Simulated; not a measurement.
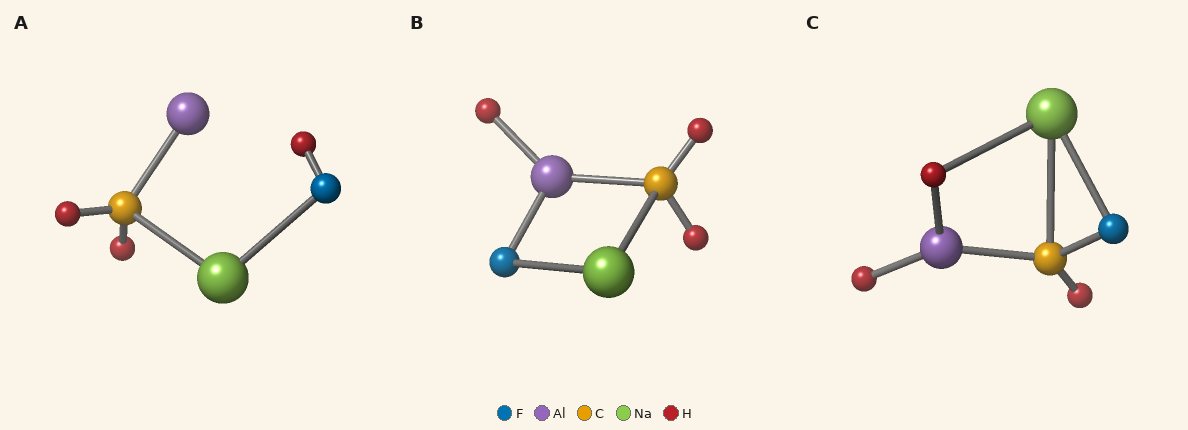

3 stationary structures of one formula. Geometries: PBE0-D4/def2-TZVP. Electronic energies: RHF-CCSD(T) (frozen core)/def2-TZVPP, without zero-point energy. No frequency run is at hand to confirm each as a minimum. Each is one conformer, not always the lowest.

**Which is lowest in energy, and by how much?**

B is lowest (C1); A lies 57.9 kcal/mol above it (Cs), C lies 71.0 kcal/mol above it (C1).

Time and hardware: 3 timed runs behind this (CCSD(T)/def2-TZVPP; inputs of 7 atoms) needed 52 to 55 s of wall time each, on 2 threads of Arm Neoverse V1. The hosts were shared, and the program was a development build.
